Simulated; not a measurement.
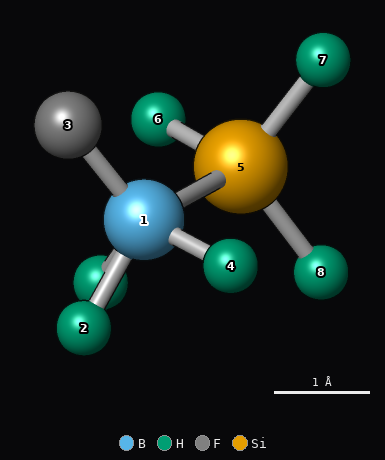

Fig. 1: The input geometry (ball-and-stick view, seen at a tilt; atoms are numbered from 1 in the order of the input). Bond lengths as drawn: B–F 1.37 Å, B–H 1.20 to 1.31 Å, B–Si 2.09 Å and H–Si 1.49 Å.

## Molecular dynamics of BSiH₆F (part 1 of 4)

System: BSiH₆F.
Method: RKS r2SCAN/6-31G*.

It belongs to a series of runs on one base structure; here: dynamics from the highest image of the converged band. Figures and captions count atoms from 1; the log counts them from 0 in places.

## Input file
```yaml
crystal:
  periodic: [false, false, false]
  atoms:
    - { symbol: B, position_ang: [0.142002, 0.265021, 0.209895] }
    - { symbol: H, position_ang: [-0.48436, -0.538949, 1.028079] }
    - { symbol: F, position_ang: [1.397284, -0.200286, -0.10199] }
    - { symbol: H, position_ang: [-0.769512, 0.260741, -0.576682] }
    - { symbol: Si, position_ang: [0.119354, 2.282104, 0.756961] }
    - { symbol: H, position_ang: [1.030396, 2.638338, 1.880881] }
    - { symbol: H, position_ang: [0.594848, 2.982489, -0.466406] }
    - { symbol: H, position_ang: [-1.259193, 2.738417, 1.092567] }
    - { symbol: H, position_ang: [-0.14812, 0.360426, 1.441496] }
basis:
  gaussian: { orbitals: "6-31G*" }
hamiltonian:
  xc: r2scan
md:
  timestep: 0.5
  n_steps: 200
  ensemble: nve
  temperature: 300.0
  initial_velocities: maxwell_boltzmann
  seed: 11727
```

Command:
```bash
dft run input.yaml --threads 1 --pin off --max-ram 2048MiB --backend cpu --events-out ev --progress --plain --runs-dir out
```

## The program's output
```
Engine: dft, aarch64-unknown-linux-gnu
Functional definition: r2SCAN
  parameter k0 = 0.174
  parameter k1 = 0.065
  parameter a1 = 4.9479
  exchange = r2scan_x(k0 = k0, k1 = k1, a1 = a1)
  correlation = r2scan_c
751 factors; their error is unknown
mean field evaluation 1: about -11362.9840 eV, gradient 2.8e1 eV
mean field evaluation 2: about -11361.9179 eV, gradient 3.9e1 eV
mean field evaluation 4: about -11364.6614 eV, gradient 1.4e0 eV
mean field evaluation 8: about -11364.6077 eV, gradient 1.8e-1 eV
mean field evaluation 16: about -11364.6078 eV, gradient 1.3e-5 eV
mean field -11364.60779398 eV, -417.6416332210 hartree, gradient 1.3e-5 eV, S^2 0.000000; 0 other end points of the search recorded, 0 dependent functions left out
the calculation of the forces begins
reference -11364.60780241 eV, -417.6416335306 hartree; 17, 17 occupied and 44, 44 virtual orbitals, 751 factors
md step     0: t =     0.00 fs  T =   300.0 K  F+E_penalty+E_count = -11364.60779398 eV  E_kin = 0.271446 eV  conserved = -11364.33634798 eV  (25 SCF iters)
these checks for a lower state are left out or cut short: starts, cluster_reference, orbital_swaps, neighbouring_geometries, increment
751 factors; their error is unknown
mean field -11364.60462217 eV, -417.6415166590 hartree, gradient 2.0e-5 eV, S^2 0.000000; 0 other end points of the search recorded, 0 dependent functions left out
the calculation of the forces begins
reference -11364.60463060 eV, -417.6415169689 hartree; 17, 17 occupied and 44, 44 virtual orbitals, 751 factors
md step     1: t =     0.50 fs  T =   296.5 K  F+E_penalty+E_count = -11364.60462217 eV  E_kin = 0.268287 eV  conserved = -11364.33633543 eV  (29 SCF iters)
[... from here on the SCF iterations and repeated set-up lines of each step are left out, up to the last step ...]
md step     2: t =     1.00 fs  T =   286.4 K  F+E_penalty+E_count = -11364.59544150 eV  E_kin = 0.259175 eV  conserved = -11364.33626696 eV  (29 SCF iters)
md step     3: t =     1.50 fs  T =   271.0 K  F+E_penalty+E_count = -11364.58139446 eV  E_kin = 0.245240 eV  conserved = -11364.33615462 eV  (29 SCF iters)
md step     4: t =     2.00 fs  T =   252.3 K  F+E_penalty+E_count = -11364.56430434 eV  E_kin = 0.228285 eV  conserved = -11364.33601969 eV  (29 SCF iters)
md step     5: t =     2.50 fs  T =   232.6 K  F+E_penalty+E_count = -11364.54634078 eV  E_kin = 0.210453 eV  conserved = -11364.33588788 eV  (29 SCF iters)
md step     6: t =     3.00 fs  T =   214.2 K  F+E_penalty+E_count = -11364.52961169 eV  E_kin = 0.193827 eV  conserved = -11364.33578455 eV  (29 SCF iters)
md step     7: t =     3.50 fs  T =   199.0 K  F+E_penalty+E_count = -11364.51576688 eV  E_kin = 0.180039 eV  conserved = -11364.33572826 eV  (28 SCF iters)
md step     8: t =     4.00 fs  T =   187.9 K  F+E_penalty+E_count = -11364.50570862 eV  E_kin = 0.169982 eV  conserved = -11364.33572614 eV  (28 SCF iters)
md step     9: t =     4.50 fs  T =   180.9 K  F+E_penalty+E_count = -11364.49947997 eV  E_kin = 0.163708 eV  conserved = -11364.33577247 eV  (28 SCF iters)
md step    10: t =     5.00 fs  T =   177.4 K  F+E_penalty+E_count = -11364.49635282 eV  E_kin = 0.160502 eV  conserved = -11364.33585106 eV  (28 SCF iters)
md step    11: t =     5.50 fs  T =   175.9 K  F+E_penalty+E_count = -11364.49508071 eV  E_kin = 0.159141 eV  conserved = -11364.33593988 eV  (28 SCF iters)
md step    12: t =     6.00 fs  T =   174.9 K  F+E_penalty+E_count = -11364.49424334 eV  E_kin = 0.158226 eV  conserved = -11364.33601720 eV  (28 SCF iters)
md step    13: t =     6.50 fs  T =   173.0 K  F+E_penalty+E_count = -11364.49259432 eV  E_kin = 0.156529 eV  conserved = -11364.33606537 eV  (28 SCF iters)
md step    14: t =     7.00 fs  T =   169.4 K  F+E_penalty+E_count = -11364.48934325 eV  E_kin = 0.153269 eV  conserved = -11364.33607401 eV  (28 SCF iters)
md step    15: t =     7.50 fs  T =   163.9 K  F+E_penalty+E_count = -11364.48432730 eV  E_kin = 0.148287 eV  conserved = -11364.33604042 eV  (28 SCF iters)
md step    16: t =     8.00 fs  T =   157.0 K  F+E_penalty+E_count = -11364.47805879 eV  E_kin = 0.142090 eV  conserved = -11364.33596917 eV  (28 SCF iters)
md step    17: t =     8.50 fs  T =   150.1 K  F+E_penalty+E_count = -11364.47165573 eV  E_kin = 0.135785 eV  conserved = -11364.33587068 eV  (26 SCF iters)
md step    18: t =     9.00 fs  T =   144.7 K  F+E_penalty+E_count = -11364.46667924 eV  E_kin = 0.130920 eV  conserved = -11364.33575881 eV  (28 SCF iters)
md step    19: t =     9.50 fs  T =   142.9 K  F+E_penalty+E_count = -11364.46491309 eV  E_kin = 0.129264 eV  conserved = -11364.33564885 eV  (28 SCF iters)
md step    20: t =    10.00 fs  T =   146.5 K  F+E_penalty+E_count = -11364.46812128 eV  E_kin = 0.132566 eV  conserved = -11364.33555522 eV  (28 SCF iters)
md step    21: t =    10.50 fs  T =   157.3 K  F+E_penalty+E_count = -11364.47781851 eV  E_kin = 0.142329 eV  conserved = -11364.33548971 eV  (28 SCF iters)
md step    22: t =    11.00 fs  T =   176.4 K  F+E_penalty+E_count = -11364.49508226 eV  E_kin = 0.159621 eV  conserved = -11364.33546092 eV  (28 SCF iters)
md step    23: t =    11.50 fs  T =   204.4 K  F+E_penalty+E_count = -11364.52042265 eV  E_kin = 0.184950 eV  conserved = -11364.33547233 eV  (28 SCF iters)
md step    24: t =    12.00 fs  T =   241.2 K  F+E_penalty+E_count = -11364.55372713 eV  E_kin = 0.218204 eV  conserved = -11364.33552340 eV  (28 SCF iters)
md step    25: t =    12.50 fs  T =   285.9 K  F+E_penalty+E_count = -11364.59428054 eV  E_kin = 0.258672 eV  conserved = -11364.33560902 eV  (28 SCF iters)
md step    26: t =    13.00 fs  T =   337.2 K  F+E_penalty+E_count = -11364.64085628 eV  E_kin = 0.305135 eV  conserved = -11364.33572122 eV  (28 SCF iters)
md step    27: t =    13.50 fs  T =   393.4 K  F+E_penalty+E_count = -11364.69185130 eV  E_kin = 0.355999 eV  conserved = -11364.33585210 eV  (28 SCF iters)
md step    28: t =    14.00 fs  T =   452.5 K  F+E_penalty+E_count = -11364.74542169 eV  E_kin = 0.409424 eV  conserved = -11364.33599786 eV  (28 SCF iters)
md step    29: t =    14.50 fs  T =   512.2 K  F+E_penalty+E_count = -11364.79956604 eV  E_kin = 0.463405 eV  conserved = -11364.33616084 eV  (28 SCF iters)
md step    30: t =    15.00 fs  T =   570.0 K  F+E_penalty+E_count = -11364.85211997 eV  E_kin = 0.515771 eV  conserved = -11364.33634902 eV  (26 SCF iters)
md step    31: t =    15.50 fs  T =   623.4 K  F+E_penalty+E_count = -11364.90067338 eV  E_kin = 0.564105 eV  conserved = -11364.33656827 eV  (27 SCF iters)
md step    32: t =    16.00 fs  T =   669.4 K  F+E_penalty+E_count = -11364.94251044 eV  E_kin = 0.605696 eV  conserved = -11364.33681476 eV  (26 SCF iters)
md step    33: t =    16.50 fs  T =   704.7 K  F+E_penalty+E_count = -11364.97471138 eV  E_kin = 0.637652 eV  conserved = -11364.33705898 eV  (26 SCF iters)
md step    34: t =    17.00 fs  T =   726.5 K  F+E_penalty+E_count = -11364.99461150 eV  E_kin = 0.657374 eV  conserved = -11364.33723742 eV  (26 SCF iters)
md step    35: t =    17.50 fs  T =   733.3 K  F+E_penalty+E_count = -11365.00072757 eV  E_kin = 0.663467 eV  conserved = -11364.33726063 eV  (27 SCF iters)
md step    36: t =    18.00 fs  T =   726.1 K  F+E_penalty+E_count = -11364.99401061 eV  E_kin = 0.656961 eV  conserved = -11364.33704969 eV  (25 SCF iters)
md step    37: t =    18.50 fs  T =   709.9 K  F+E_penalty+E_count = -11364.97891423 eV  E_kin = 0.642331 eV  conserved = -11364.33658326 eV  (28 SCF iters)
md step    38: t =    19.00 fs  T =   693.5 K  F+E_penalty+E_count = -11364.96349955 eV  E_kin = 0.627535 eV  conserved = -11364.33596426 eV  (27 SCF iters)
md step    39: t =    19.50 fs  T =   687.8 K  F+E_penalty+E_count = -11364.95777495 eV  E_kin = 0.622364 eV  conserved = -11364.33541133 eV  (27 SCF iters)
md step    40: t =    20.00 fs  T =   702.0 K  F+E_penalty+E_count = -11364.97038520 eV  E_kin = 0.635207 eV  conserved = -11364.33517782 eV  (28 SCF iters)
md step    41: t =    20.50 fs  T =   739.9 K  F+E_penalty+E_count = -11365.00489971 eV  E_kin = 0.669490 eV  conserved = -11364.33540960 eV  (28 SCF iters)
md step    42: t =    21.00 fs  T =   797.6 K  F+E_penalty+E_count = -11365.05772118 eV  E_kin = 0.721674 eV  conserved = -11364.33604761 eV  (28 SCF iters)
md step    43: t =    21.50 fs  T =   864.4 K  F+E_penalty+E_count = -11365.11897205 eV  E_kin = 0.782109 eV  conserved = -11364.33686303 eV  (27 SCF iters)
md step    44: t =    22.00 fs  T =   926.5 K  F+E_penalty+E_count = -11365.17587453 eV  E_kin = 0.838289 eV  conserved = -11364.33758596 eV  (28 SCF iters)
md step    45: t =    22.50 fs  T =   971.2 K  F+E_penalty+E_count = -11365.21677573 eV  E_kin = 0.878737 eV  conserved = -11364.33803843 eV  (26 SCF iters)
md step    46: t =    23.00 fs  T =   990.0 K  F+E_penalty+E_count = -11365.23395238 eV  E_kin = 0.895789 eV  conserved = -11364.33816374 eV  (26 SCF iters)
md step    47: t =    23.50 fs  T =   979.9 K  F+E_penalty+E_count = -11365.22459770 eV  E_kin = 0.886589 eV  conserved = -11364.33800861 eV  (28 SCF iters)
md step    48: t =    24.00 fs  T =   942.3 K  F+E_penalty+E_count = -11365.19027331 eV  E_kin = 0.852610 eV  conserved = -11364.33766348 eV  (27 SCF iters)
md step    49: t =    24.50 fs  T =   882.4 K  F+E_penalty+E_count = -11365.13560852 eV  E_kin = 0.798385 eV  conserved = -11364.33722315 eV  (28 SCF iters)
md step    50: t =    25.00 fs  T =   806.9 K  F+E_penalty+E_count = -11365.06688951 eV  E_kin = 0.730123 eV  conserved = -11364.33676690 eV  (27 SCF iters)
md step    51: t =    25.50 fs  T =   723.3 K  F+E_penalty+E_count = -11364.99083415 eV  E_kin = 0.654486 eV  conserved = -11364.33634828 eV  (28 SCF iters)
md step    52: t =    26.00 fs  T =   638.5 K  F+E_penalty+E_count = -11364.91371013 eV  E_kin = 0.577707 eV  conserved = -11364.33600357 eV  (28 SCF iters)
md step    53: t =    26.50 fs  T =   558.1 K  F+E_penalty+E_count = -11364.84074766 eV  E_kin = 0.504999 eV  conserved = -11364.33574887 eV  (28 SCF iters)
md step    54: t =    27.00 fs  T =   486.6 K  F+E_penalty+E_count = -11364.77584479 eV  E_kin = 0.440259 eV  conserved = -11364.33558603 eV  (28 SCF iters)
md step    55: t =    27.50 fs  T =   426.6 K  F+E_penalty+E_count = -11364.72151332 eV  E_kin = 0.386009 eV  conserved = -11364.33550411 eV  (25 SCF iters)
md step    56: t =    28.00 fs  T =   379.7 K  F+E_penalty+E_count = -11364.67902064 eV  E_kin = 0.343536 eV  conserved = -11364.33548472 eV  (28 SCF iters)
md step    57: t =    28.50 fs  T =   346.1 K  F+E_penalty+E_count = -11364.64865934 eV  E_kin = 0.313153 eV  conserved = -11364.33550615 eV  (28 SCF iters)
md step    58: t =    29.00 fs  T =   325.5 K  F+E_penalty+E_count = -11364.63007094 eV  E_kin = 0.294522 eV  conserved = -11364.33554919 eV  (28 SCF iters)
md step    59: t =    29.50 fs  T =   317.1 K  F+E_penalty+E_count = -11364.62254642 eV  E_kin = 0.286947 eV  conserved = -11364.33559895 eV  (28 SCF iters)
md step    60: t =    30.00 fs  T =   320.1 K  F+E_penalty+E_count = -11364.62525529 eV  E_kin = 0.289607 eV  conserved = -11364.33564794 eV  (28 SCF iters)
md step    61: t =    30.50 fs  T =   333.4 K  F+E_penalty+E_count = -11364.63737023 eV  E_kin = 0.301675 eV  conserved = -11364.33569514 eV  (28 SCF iters)
md step    62: t =    31.00 fs  T =   356.3 K  F+E_penalty+E_count = -11364.65808890 eV  E_kin = 0.322344 eV  conserved = -11364.33574524 eV  (28 SCF iters)
md step    63: t =    31.50 fs  T =   387.7 K  F+E_penalty+E_count = -11364.68656695 eV  E_kin = 0.350760 eV  conserved = -11364.33580687 eV  (28 SCF iters)
md step    64: t =    32.00 fs  T =   426.5 K  F+E_penalty+E_count = -11364.72178864 eV  E_kin = 0.385897 eV  conserved = -11364.33589137 eV  (28 SCF iters)
md step    65: t =    32.50 fs  T =   471.2 K  F+E_penalty+E_count = -11364.76240336 eV  E_kin = 0.426394 eV  conserved = -11364.33600972 eV  (28 SCF iters)
md step    66: t =    33.00 fs  T =   519.9 K  F+E_penalty+E_count = -11364.80656628 eV  E_kin = 0.470395 eV  conserved = -11364.33617083 eV  (28 SCF iters)
md step    67: t =    33.50 fs  T =   569.7 K  F+E_penalty+E_count = -11364.85181858 eV  E_kin = 0.515440 eV  conserved = -11364.33637828 eV  (27 SCF iters)
md step    68: t =    34.00 fs  T =   617.2 K  F+E_penalty+E_count = -11364.89505968 eV  E_kin = 0.558435 eV  conserved = -11364.33662518 eV  (27 SCF iters)
md step    69: t =    34.50 fs  T =   658.5 K  F+E_penalty+E_count = -11364.93267772 eV  E_kin = 0.595787 eV  conserved = -11364.33689106 eV  (28 SCF iters)
md step    70: t =    35.00 fs  T =   689.4 K  F+E_penalty+E_count = -11364.96088421 eV  E_kin = 0.623744 eV  conserved = -11364.33713990 eV  (27 SCF iters)
md step    71: t =    35.50 fs  T =   706.2 K  F+E_penalty+E_count = -11364.97629983 eV  E_kin = 0.638984 eV  conserved = -11364.33731537 eV  (28 SCF iters)
md step    72: t =    36.00 fs  T =   706.7 K  F+E_penalty+E_count = -11364.97678790 eV  E_kin = 0.639432 eV  conserved = -11364.33735626 eV  (27 SCF iters)
md step    73: t =    36.50 fs  T =   690.9 K  F+E_penalty+E_count = -11364.96235362 eV  E_kin = 0.625144 eV  conserved = -11364.33720996 eV  (24 SCF iters)
md step    74: t =    37.00 fs  T =   662.0 K  F+E_penalty+E_count = -11364.93586718 eV  E_kin = 0.599004 eV  conserved = -11364.33686347 eV  (28 SCF iters)
md step    75: t =    37.50 fs  T =   626.4 K  F+E_penalty+E_count = -11364.90317982 eV  E_kin = 0.566812 eV  conserved = -11364.33636750 eV  (27 SCF iters)
md step    76: t =    38.00 fs  T =   592.9 K  F+E_penalty+E_count = -11364.87227169 eV  E_kin = 0.536430 eV  conserved = -11364.33584149 eV  (28 SCF iters)
md step    77: t =    38.50 fs  T =   570.3 K  F+E_penalty+E_count = -11364.85141493 eV  E_kin = 0.515975 eV  conserved = -11364.33543952 eV  (28 SCF iters)
md step    78: t =    39.00 fs  T =   565.4 K  F+E_penalty+E_count = -11364.84686730 eV  E_kin = 0.511583 eV  conserved = -11364.33528389 eV  (27 SCF iters)
md step    79: t =    39.50 fs  T =   580.9 K  F+E_penalty+E_count = -11364.86105215 eV  E_kin = 0.525645 eV  conserved = -11364.33540735 eV  (28 SCF iters)
md step    80: t =    40.00 fs  T =   614.8 K  F+E_penalty+E_count = -11364.89206373 eV  E_kin = 0.556322 eV  conserved = -11364.33574217 eV  (27 SCF iters)
md step    81: t =    40.50 fs  T =   661.4 K  F+E_penalty+E_count = -11364.93465300 eV  E_kin = 0.598489 eV  conserved = -11364.33616449 eV  (28 SCF iters)
md step    82: t =    41.00 fs  T =   713.4 K  F+E_penalty+E_count = -11364.98206189 eV  E_kin = 0.645503 eV  conserved = -11364.33655854 eV  (27 SCF iters)
md step    83: t =    41.50 fs  T =   763.6 K  F+E_penalty+E_count = -11365.02780456 eV  E_kin = 0.690951 eV  conserved = -11364.33685308 eV  (27 SCF iters)
md step    84: t =    42.00 fs  T =   806.6 K  F+E_penalty+E_count = -11365.06682209 eV  E_kin = 0.729795 eV  conserved = -11364.33702702 eV  (27 SCF iters)
md step    85: t =    42.50 fs  T =   838.6 K  F+E_penalty+E_count = -11365.09587631 eV  E_kin = 0.758779 eV  conserved = -11364.33709722 eV  (27 SCF iters)
md step    86: t =    43.00 fs  T =   858.0 K  F+E_penalty+E_count = -11365.11341047 eV  E_kin = 0.776325 eV  conserved = -11364.33708554 eV  (27 SCF iters)
md step    87: t =    43.50 fs  T =   864.5 K  F+E_penalty+E_count = -11365.11925068 eV  E_kin = 0.782238 eV  conserved = -11364.33701288 eV  (27 SCF iters)
md step    88: t =    44.00 fs  T =   859.2 K  F+E_penalty+E_count = -11365.11430140 eV  E_kin = 0.777406 eV  conserved = -11364.33689515 eV  (27 SCF iters)
md step    89: t =    44.50 fs  T =   843.9 K  F+E_penalty+E_count = -11365.10031576 eV  E_kin = 0.763576 eV  conserved = -11364.33673936 eV  (27 SCF iters)
md step    90: t =    45.00 fs  T =   821.4 K  F+E_penalty+E_count = -11365.07975299 eV  E_kin = 0.743200 eV  conserved = -11364.33655291 eV  (28 SCF iters)
md step    91: t =    45.50 fs  T =   795.0 K  F+E_penalty+E_count = -11365.05563434 eV  E_kin = 0.719287 eV  conserved = -11364.33634701 eV  (24 SCF iters)
md step    92: t =    46.00 fs  T =   768.3 K  F+E_penalty+E_count = -11365.03133862 eV  E_kin = 0.695200 eV  conserved = -11364.33613838 eV  (27 SCF iters)
md step    93: t =    46.50 fs  T =   745.3 K  F+E_penalty+E_count = -11365.01031110 eV  E_kin = 0.674362 eV  conserved = -11364.33594877 eV  (27 SCF iters)
md step    94: t =    47.00 fs  T =   729.3 K  F+E_penalty+E_count = -11364.99569963 eV  E_kin = 0.659898 eV  conserved = -11364.33580188 eV  (28 SCF iters)
md step    95: t =    47.50 fs  T =   723.1 K  F+E_penalty+E_count = -11364.98997133 eV  E_kin = 0.654254 eV  conserved = -11364.33571745 eV  (28 SCF iters)
md step    96: t =    48.00 fs  T =   728.2 K  F+E_penalty+E_count = -11364.99459027 eV  E_kin = 0.658882 eV  conserved = -11364.33570848 eV  (28 SCF iters)
md step    97: t =    48.50 fs  T =   744.9 K  F+E_penalty+E_count = -11365.00981192 eV  E_kin = 0.674033 eV  conserved = -11364.33577848 eV  (27 SCF iters)
md step    98: t =    49.00 fs  T =   772.2 K  F+E_penalty+E_count = -11365.03462367 eV  E_kin = 0.698699 eV  conserved = -11364.33592457 eV  (28 SCF iters)
md step    99: t =    49.50 fs  T =   807.5 K  F+E_penalty+E_count = -11365.06680307 eV  E_kin = 0.730663 eV  conserved = -11364.33613973 eV  (27 SCF iters)
md step   100: t =    50.00 fs  T =   847.3 K  F+E_penalty+E_count = -11365.10304764 eV  E_kin = 0.766632 eV  conserved = -11364.33641592 eV  (28 SCF iters)
md step   101: t =    50.50 fs  T =   886.8 K  F+E_penalty+E_count = -11365.13913858 eV  E_kin = 0.802396 eV  conserved = -11364.33674286 eV  (27 SCF iters)
md step   102: t =    51.00 fs  T =   920.7 K  F+E_penalty+E_count = -11365.17015399 eV  E_kin = 0.833050 eV  conserved = -11364.33710359 eV  (27 SCF iters)
md step   103: t =    51.50 fs  T =   943.1 K  F+E_penalty+E_count = -11365.19079779 eV  E_kin = 0.853333 eV  conserved = -11364.33746479 eV  (27 SCF iters)
md step   104: t =    52.00 fs  T =   948.5 K  F+E_penalty+E_count = -11365.19597608 eV  E_kin = 0.858211 eV  conserved = -11364.33776557 eV  (28 SCF iters)
md step   105: t =    52.50 fs  T =   932.6 K  F+E_penalty+E_count = -11365.18176585 eV  E_kin = 0.843848 eV  conserved = -11364.33791824 eV  (28 SCF iters)
md step   106: t =    53.00 fs  T =   894.1 K  F+E_penalty+E_count = -11365.14677367 eV  E_kin = 0.808958 eV  conserved = -11364.33781529 eV  (27 SCF iters)
md step   107: t =    53.50 fs  T =   835.9 K  F+E_penalty+E_count = -11365.09369646 eV  E_kin = 0.756322 eV  conserved = -11364.33737415 eV  (27 SCF iters)
```

The r2SCAN/6-31G* dynamics run behind this (9 atoms in its input) needed 9.6 min of wall time on one thread of Arm Neoverse V2, with a peak memory of 0.11 GiB. The host was shared with other jobs. The program was a development build.
